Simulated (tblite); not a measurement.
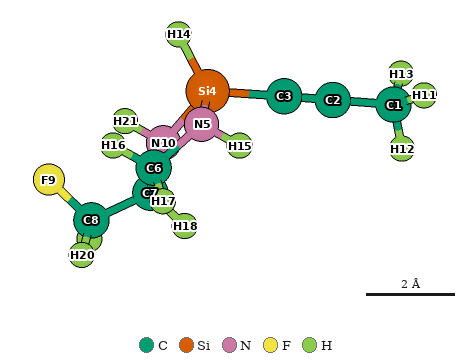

Fig. 1: The starting structure (ball-and-stick view, seen at a tilt; atoms are numbered from 1 in the order of the input).

## Geometry relaxation of C6H11FN2Si (part 1 of 4)

System: C6H11FN2Si, SMILES CC#C[Si@@H]1NC[C@@H](CF)N1.
Method: GFN2-xTB geometry optimisation, gas phase (tblite 0.8.0).

It belongs to a series of runs on one base structure; here: H on Si replaced by propynyl.

### Input file
```
{"job": {"kind": "relax", "xc": "GFN2-xTB", "basis": "xTB"}, "charge": 0, "multiplicity": 1}
C      4.438600    -0.581400    -0.742700
C      3.129800    -0.001800    -0.384000
C      2.079100     0.460400    -0.072600
Si     0.424100     1.178500     0.377300
N     -0.285600     0.257900     1.674600
C     -1.666500    -0.173900     1.352600
C     -1.690300    -0.375400    -0.176000
C     -3.108100    -0.322900    -0.719700
F     -3.648000     0.896900    -0.479700
N     -0.815400     0.690600    -0.710200
H      5.003700    -0.842300     0.148600
H      4.295200    -1.488400    -1.338400
H      5.012200     0.135200    -1.318900
H      0.319500     2.617100     0.633500
H      0.296100    -0.562100     1.740300
H     -2.368700     0.606900     1.686100
H     -1.909800    -1.091700     1.895000
H     -1.247500    -1.357500    -0.419700
H     -3.125900    -0.484400    -1.800400
H     -3.748200    -1.075500    -0.241800
H     -1.393300     1.530800    -0.824400
```

The first line tells a small driver script what to run in tblite; the rest is the geometry in Å.

Run on 1 CPU thread, shared host.

Launch command:
```bash
OMP_NUM_THREADS=1 python <driver script> task.json out
```

### Output
```
step      E/eV     max force
  0    -835.95072    2.626
  1    -835.94549    5.102
  2    -836.09919    0.983
  3    -836.13825    0.638
  4    -836.20227    1.025
  5    -836.24686    0.615
  6    -836.27928    0.544
  7    -836.31109    0.527
  8    -836.33263    0.458
  9    -836.34620    0.292
 10    -836.35314    0.225
 11    -836.35840    0.170
 12    -836.36378    0.205
 13    -836.36813    0.168
 14    -836.37122    0.147
 15    -836.37371    0.112
 16    -836.37610    0.132
 17    -836.37860    0.138
 18    -836.38093    0.105
 19    -836.38275    0.098
 20    -836.38434    0.085
 21    -836.38607    0.117
 22    -836.38775    0.100
 23    -836.38893    0.079
 24    -836.38965    0.058
 25    -836.39019    0.056
 26    -836.39078    0.052
 27    -836.39138    0.052
 28    -836.39190    0.049
 29    -836.39235    0.052
 30    -836.39277    0.054
 31    -836.39326    0.058
 32    -836.39388    0.057
 33    -836.39463    0.063
 34    -836.39544    0.063
 35    -836.39622    0.064
 36    -836.39695    0.057
 37    -836.39770    0.054
 38    -836.39855    0.064
 39    -836.39945    0.058
 40    -836.40029    0.066
 41    -836.40109    0.068
 42    -836.40193    0.061
 43    -836.40268    0.070
 44    -836.40306    0.129
 45    -836.40361    0.055
 46    -836.40390    0.049
 47    -836.40416    0.056
 48    -836.40440    0.045
 49    -836.40469    0.039
 50    -836.40497    0.040
 51    -836.40525    0.037
 52    -836.40552    0.034
 53    -836.40576    0.080
 54    -836.40602    0.050
 55    -836.40632    0.066
 56    -836.40683    0.139
 57    -836.40730    0.077
 58    -836.40785    0.140
 59    -836.40871    0.180
 60    -836.40945    0.085
 61    -836.40712    0.797
 62    -836.41131    0.072
 63    -836.41299    0.071
 64    -836.37985    1.398
 65    -836.41343    0.119
 66    -836.41602    0.229
 67    -836.37224    2.126
 68    -836.42022    0.116
 69    -836.42297    0.124
 70    -836.36141    2.299
 71    -836.42723    0.097
 72    -836.43044    0.107
 73    -836.32634    2.652
 74    -836.43389    0.104
 75    -836.43646    0.115
 76    -836.41360    1.492
 77    -836.44052    0.122
 78    -836.44258    0.156
 79    -836.44428    0.488
 80    -836.44604    0.230
 81    -836.44723    0.155
 82    -836.45150    0.138
 83    -836.45243    0.086
 84    -836.45313    0.066
 85    -836.45449    0.077
 86    -836.45591    0.078
 87    -836.45694    0.064
 88    -836.45750    0.045
 89    -836.45794    0.039
 90    -836.45832    0.044
 91    -836.45853    0.033
 92    -836.45862    0.018
 93    -836.45867    0.017
 94    -836.45874    0.019
 95    -836.45881    0.026
 96    -836.45888    0.035
 97    -836.45896    0.041
 98    -836.45905    0.038
 99    -836.45915    0.027
100    -836.45927    0.028
101    -836.45939    0.023
102    -836.45953    0.030
103    -836.45969    0.040
104    -836.45988    0.038
105    -836.46005    0.064
106    -836.46016    0.119
107    -836.46035    0.034
108    -836.46054    0.051
109    -836.46067    0.048
110    -836.46078    0.034
111    -836.46092    0.030
112    -836.46110    0.041
113    -836.46129    0.045
114    -836.46151    0.039
115    -836.46124    0.283
116    -836.46198    0.047
117    -836.46239    0.046
118    -836.45436    0.692
119    -836.46266    0.053
120    -836.46341    0.100
121    -836.45127    1.237
122    -836.46477    0.063
123    -836.46576    0.083
124    -836.45608    1.259
125    -836.46792    0.093
126    -836.46956    0.139
127    -836.45157    1.545
128    -836.47209    0.173
129    -836.47384    0.220
130    -836.45434    1.632
131    -836.47723    0.249
132    -836.47920    0.289
133    -836.47993    0.872
134    -836.48386    0.348
135    -836.48523    0.331
136    -836.48937    0.321
137    -836.49113    0.187
138    -836.49442    0.142
139    -836.49737    0.132
140    -836.49980    0.123
141    -836.50113    0.205
142    -836.50294    0.093
143    -836.50394    0.102
144    -836.50498    0.110
145    -836.50598    0.104
146    -836.50686    0.082
147    -836.50742    0.049
148    -836.50781    0.030
149    -836.50808    0.024
150    -836.50827    0.024
151    -836.50841    0.027
152    -836.50853    0.034
153    -836.50864    0.030
154    -836.50874    0.023
155    -836.50879    0.015
156    -836.50882    0.013
157    -836.50886    0.011
158    -836.50889    0.010
```

### Trajectory as extended XYZ (Å, eV, eV/Å), 39 of the 159 frames kept, from step=0 to step=158
```
21
Properties=species:S:1:pos:R:3:forces:R:3 step=0 energy=-835.95072
C     4.4386   -0.5814   -0.7427   -0.8110   0.0860   0.1190
C     3.1298   -0.0018   -0.3840    2.3430  -1.0320  -0.5860
C     2.0791    0.4604   -0.0726   -1.7790   0.8730   0.4070
Si    0.4241    1.1785    0.3773    0.3370   0.0150   0.3710
N    -0.2856    0.2579    1.6746   -0.4800  -0.6060   0.7380
C    -1.6665   -0.1739    1.3526    0.9980   0.1320   0.3860
C    -1.6903   -0.3754   -0.1760    0.5520   0.5540   0.2410
C    -3.1081   -0.3229   -0.7197    0.3340  -0.4620  -0.2820
F    -3.6480    0.8969   -0.4797   -0.3690   0.4850   0.0770
N    -0.8154    0.6906   -0.7102   -1.7110   0.1860  -1.2740
H     5.0037   -0.8423    0.1486   -0.0730   0.0320   0.1170
H     4.2952   -1.4884   -1.3384   -0.0450   0.1690   0.0690
H     5.0122    0.1352   -1.3189    0.0260   0.1250  -0.1050
H     0.3195    2.6171    0.6335    0.2460  -0.1250   0.0340
H     0.2961   -0.5621    1.7403   -0.0400  -0.3160   0.6120
H    -2.3687    0.6069    1.6861    0.3140  -0.0920  -0.3210
H    -1.9098   -1.0917    1.8950    0.0670   0.0650  -0.0350
H    -1.2475   -1.3575   -0.4197   -0.0310   0.3370  -0.0110
H    -3.1259   -0.4844   -1.8004    0.0240   0.0870  -0.1320
H    -3.7482   -1.0755   -0.2418    0.0790   0.0790   0.0910
H    -1.3933    1.5308   -0.8244    0.0200  -0.5900  -0.5170
21
Properties=species:S:1:pos:R:3:forces:R:3 step=4 energy=-836.20227
C     4.4262   -0.5771   -0.7401   -0.2010   0.0310   0.0440
C     3.1371   -0.0061   -0.3791    0.6580  -0.2940  -0.1820
C     2.0749    0.4684   -0.0821   -0.9400   0.3730   0.1670
Si    0.3989    1.1532    0.3831    0.2630   0.0320  -0.0780
N    -0.2764    0.2346    1.7189    0.1110  -0.1560  -0.0780
C    -1.6256   -0.1733    1.3717    0.0610  -0.0240  -0.1730
C    -1.6786   -0.3504   -0.1682    0.0490   0.0340  -0.0210
C    -3.0956   -0.3251   -0.7216   -0.0880   0.0100  -0.0950
F    -3.6658    0.9035   -0.4816   -0.0820   0.0080  -0.0200
N    -0.8513    0.6933   -0.7624   -0.3450   0.4330   0.0840
H     4.9924   -0.8380    0.1527   -0.0430   0.0250   0.0690
H     4.2885   -1.4803   -1.3364   -0.0700   0.0480   0.0170
H     5.0062    0.1372   -1.3209   -0.0240   0.0710  -0.0260
H     0.3419    2.6048    0.6385    0.1390  -0.3170   0.0270
H     0.2933   -0.5945    1.8016    0.0380  -0.1570   0.4910
H    -2.3367    0.6031    1.6612    0.1330   0.1760   0.0120
H    -1.9037   -1.0888    1.8919    0.0130  -0.0820   0.0280
H    -1.2432   -1.3258   -0.4204    0.1050   0.0530  -0.0520
H    -3.1196   -0.4765   -1.8110    0.0950   0.0740   0.1710
H    -3.7385   -1.0691   -0.2350    0.0960   0.0310   0.0190
H    -1.4334    1.5239   -0.8814    0.0290  -0.3660  -0.4010
21
Properties=species:S:1:pos:R:3:forces:R:3 step=8 energy=-836.33263
C     4.4040   -0.5649   -0.7319    0.0660  -0.0090  -0.0140
C     3.1200   -0.0001   -0.3718   -0.2070   0.0950  -0.0330
C     2.0421    0.4761   -0.1056    0.3370  -0.2480  -0.1870
Si    0.3881    1.1234    0.3741   -0.0800  -0.0400   0.0730
N    -0.2364    0.1864    1.7195   -0.0940  -0.1440  -0.3020
C    -1.5969   -0.1813    1.3652   -0.0680  -0.0150   0.0310
C    -1.6754   -0.3288   -0.1726   -0.0240  -0.0490   0.0380
C    -3.0954   -0.3130   -0.7178    0.0280  -0.0200   0.0730
F    -3.6946    0.9038   -0.4885    0.0150   0.0100   0.0440
N    -0.8836    0.7352   -0.7631    0.0860  -0.1070   0.1930
H     4.9695   -0.8274    0.1642   -0.0540   0.0400  -0.0220
H     4.2660   -1.4663   -1.3318   -0.0590   0.0280   0.0440
H     4.9879    0.1466   -1.3199   -0.0800   0.0170   0.0740
H     0.3894    2.5448    0.6546    0.0390   0.1980   0.1440
H     0.2972   -0.6428    1.9544   -0.0020   0.2410   0.0770
H    -2.2741    0.6320    1.6455    0.0910   0.0190   0.1260
H    -1.8963   -1.0937    1.8869   -0.0710   0.0560  -0.0690
H    -1.2150   -1.2886   -0.4373    0.0100  -0.0420  -0.1160
H    -3.0959   -0.4579   -1.8008   -0.0160  -0.0280  -0.0480
H    -3.7157   -1.0638   -0.2246   -0.0550  -0.0820  -0.0010
H    -1.4939    1.4972   -1.0195    0.1370   0.0810  -0.1260
21
Properties=species:S:1:pos:R:3:forces:R:3 step=12 energy=-836.36378
C     4.4032   -0.5635   -0.7320   -0.0350   0.0060  -0.0080
C     3.1191    0.0001   -0.3857    0.0290  -0.0280  -0.0240
C     2.0362    0.4581   -0.1299   -0.1790   0.0540  -0.0090
Si    0.3919    1.1245    0.3779    0.0420   0.0990  -0.0370
N    -0.2377    0.1604    1.6798    0.0570   0.1110   0.1630
C    -1.6028   -0.1886    1.3613    0.0290  -0.0250  -0.0160
C    -1.6818   -0.3320   -0.1706   -0.0050   0.0360  -0.0560
C    -3.0982   -0.3162   -0.7134   -0.0500  -0.0250  -0.0490
F    -3.6966    0.9011   -0.4810   -0.0010  -0.0390   0.0370
N    -0.8866    0.7400   -0.7394    0.0390   0.0200  -0.1260
H     4.9582   -0.8195    0.1685    0.0180  -0.0050   0.0340
H     4.2524   -1.4629   -1.3263    0.0460  -0.0460  -0.0320
H     4.9760    0.1565   -1.3120    0.0620   0.0250  -0.0380
H     0.4086    2.5543    0.6845    0.0340  -0.0530   0.0760
H     0.3033   -0.6204    2.0096    0.0470  -0.0020   0.0720
H    -2.2474    0.6430    1.6643   -0.0300  -0.0330   0.0100
H    -1.9120   -1.0937    1.8793   -0.0770  -0.0700   0.0300
H    -1.2106   -1.2850   -0.4583   -0.0740   0.0280   0.0230
H    -3.0945   -0.4580   -1.7991   -0.0530  -0.0140   0.0080
H    -3.7182   -1.0739   -0.2247   -0.0200  -0.0040  -0.0310
H    -1.4715    1.4926   -1.0733    0.1220  -0.0350  -0.0280
21
Properties=species:S:1:pos:R:3:forces:R:3 step=17 energy=-836.37860
C     4.3978   -0.5604   -0.7350    0.0320  -0.0100  -0.0150
C     3.1072   -0.0003   -0.3974    0.0170  -0.0160  -0.0360
C     2.0177    0.4528   -0.1542    0.0830  -0.0090  -0.0280
Si    0.3921    1.1330    0.3820   -0.0310  -0.1040   0.0600
N    -0.2348    0.1732    1.6958   -0.0720  -0.0310  -0.0170
C    -1.5977   -0.1931    1.3616   -0.0300   0.0310   0.0040
C    -1.6814   -0.3253   -0.1777   -0.0120  -0.0360   0.0570
C    -3.1046   -0.3186   -0.7156    0.0310   0.0370   0.0300
F    -3.7052    0.8934   -0.4681   -0.0400   0.0030  -0.0070
N    -0.8685    0.7344   -0.7515   -0.0130  -0.0470   0.0400
H     4.9511   -0.8139    0.1708   -0.0490   0.0250  -0.0170
H     4.2626   -1.4659   -1.3284    0.0160   0.0310   0.0070
H     4.9808    0.1587   -1.3125   -0.0370  -0.0240   0.0170
H     0.4271    2.5500    0.7239    0.0090   0.0240   0.0490
H     0.3143   -0.5958    2.0488   -0.0460   0.0830  -0.0160
H    -2.2450    0.6341    1.6739   -0.0430  -0.0200  -0.0390
H    -1.9288   -1.1014    1.8731    0.1140   0.0450  -0.0630
H    -1.2261   -1.2837   -0.4646    0.0140  -0.0240   0.0030
H    -3.1117   -0.4610   -1.8014   -0.0100   0.0420   0.0060
H    -3.7243   -1.0824   -0.2331    0.0550   0.0160   0.0080
H    -1.4315    1.4892   -1.1112    0.0100  -0.0160  -0.0420
21
Properties=species:S:1:pos:R:3:forces:R:3 step=21 energy=-836.38607
C     4.3961   -0.5595   -0.7396    0.0140  -0.0120  -0.0160
C     3.1025   -0.0045   -0.4138    0.0140  -0.0060  -0.0240
C     2.0145    0.4519   -0.1730   -0.0100   0.0080   0.0380
Si    0.3941    1.1250    0.3924    0.0450   0.0860  -0.0660
N    -0.2466    0.1820    1.7022    0.0230   0.0550   0.0120
C    -1.6014   -0.1904    1.3585   -0.0150  -0.0280   0.0020
C    -1.6820   -0.3258   -0.1771   -0.0020   0.0250  -0.0330
C    -3.1052   -0.3122   -0.7127   -0.0250  -0.0120  -0.0210
F    -3.7212    0.8907   -0.4602    0.0270   0.0120   0.0280
N    -0.8583    0.7263   -0.7470    0.0090   0.0160  -0.0230
H     4.9373   -0.8053    0.1725    0.0110  -0.0020   0.0440
H     4.2744   -1.4647   -1.3313   -0.0090  -0.0510  -0.0310
H     4.9797    0.1579   -1.3127    0.0250   0.0550  -0.0290
H     0.4420    2.5389    0.7602   -0.0010  -0.0210   0.0010
H     0.3111   -0.5667    2.0780   -0.0680  -0.0310   0.0320
H    -2.2587    0.6274    1.6710   -0.0550  -0.0050  -0.0230
H    -1.9143   -1.1041    1.8591   -0.0120  -0.0870   0.0570
H    -1.2332   -1.2895   -0.4657   -0.0210   0.0260   0.0260
H    -3.1232   -0.4508   -1.7985    0.0400   0.0430  -0.0140
H    -3.7150   -1.0851   -0.2350    0.0070  -0.0110   0.0450
H    -1.4016    1.4754   -1.1477    0.0030  -0.0590  -0.0040
21
Properties=species:S:1:pos:R:3:forces:R:3 step=25 energy=-836.39019
C     4.3996   -0.5612   -0.7460   -0.0070   0.0090  -0.0060
C     3.1023   -0.0079   -0.4274   -0.0020   0.0040  -0.0020
C     2.0177    0.4521   -0.1763    0.0110  -0.0060   0.0230
Si    0.3989    1.1283    0.3910   -0.0160  -0.0250   0.0200
N    -0.2545    0.1970    1.7072   -0.0120  -0.0300  -0.0130
C    -1.6061   -0.1919    1.3588    0.0010   0.0010  -0.0030
C    -1.6824   -0.3239   -0.1784    0.0120  -0.0190   0.0160
C    -3.1069   -0.3087   -0.7125    0.0260   0.0100   0.0170
F    -3.7253    0.8913   -0.4509    0.0270   0.0030   0.0260
N    -0.8494    0.7197   -0.7487   -0.0110   0.0070  -0.0130
H     4.9303   -0.8004    0.1767    0.0060  -0.0010  -0.0470
H     4.2820   -1.4701   -1.3369    0.0230   0.0210   0.0130
H     4.9822    0.1629   -1.3161    0.0040  -0.0300   0.0110
H     0.4487    2.5338    0.7797    0.0020   0.0330  -0.0230
H     0.2949   -0.5532    2.0945   -0.0390   0.0330   0.0130
H    -2.2785    0.6181    1.6641   -0.0110  -0.0490   0.0240
H    -1.9039   -1.1156    1.8584   -0.0110   0.0390  -0.0040
H    -1.2406   -1.2906   -0.4615    0.0050  -0.0220  -0.0130
H    -3.1235   -0.4368   -1.7999    0.0090   0.0080   0.0110
H    -3.7074   -1.0868   -0.2293   -0.0060   0.0160  -0.0240
H    -1.3873    1.4609   -1.1672   -0.0100  -0.0030  -0.0240
21
Properties=species:S:1:pos:R:3:forces:R:3 step=29 energy=-836.39235
C     4.3993   -0.5598   -0.7511    0.0120  -0.0030  -0.0020
C     3.1009   -0.0084   -0.4358    0.0010   0.0040   0.0190
C     2.0191    0.4505   -0.1718   -0.0100   0.0030   0.0140
Si    0.3990    1.1288    0.3925   -0.0140   0.0080   0.0030
N    -0.2619    0.2010    1.7046   -0.0080   0.0110   0.0380
C    -1.6093   -0.1945    1.3571   -0.0160  -0.0050  -0.0010
C    -1.6799   -0.3261   -0.1786   -0.0120  -0.0080  -0.0110
C    -3.1035   -0.3051   -0.7096   -0.0120   0.0030  -0.0130
F    -3.7195    0.8935   -0.4372    0.0200   0.0140   0.0130
N    -0.8462    0.7176   -0.7498   -0.0100  -0.0160   0.0160
H     4.9291   -0.7980    0.1705    0.0180  -0.0050   0.0220
H     4.2905   -1.4701   -1.3390   -0.0110  -0.0100  -0.0260
H     4.9858    0.1618   -1.3174    0.0090   0.0170  -0.0280
H     0.4542    2.5360    0.7846   -0.0060  -0.0100  -0.0430
H     0.2783   -0.5406    2.1155    0.0400   0.0050   0.0330
H    -2.2923    0.6035    1.6673   -0.0100   0.0240  -0.0010
H    -1.9031   -1.1170    1.8586    0.0010  -0.0310  -0.0140
H    -1.2430   -1.2954   -0.4632    0.0120   0.0050  -0.0020
H    -3.1199   -0.4256   -1.7975   -0.0090   0.0110  -0.0030
H    -3.7054   -1.0850   -0.2317   -0.0090   0.0030  -0.0220
H    -1.3811    1.4498   -1.1887    0.0150  -0.0200   0.0080
```

Run time: the GFN2-xTB geometry optimisation behind this (21 atoms in its input) took 2.5 s of wall time on one thread of Arm Neoverse N1, with a peak memory of 0.18 GiB. The machine was shared with other jobs.
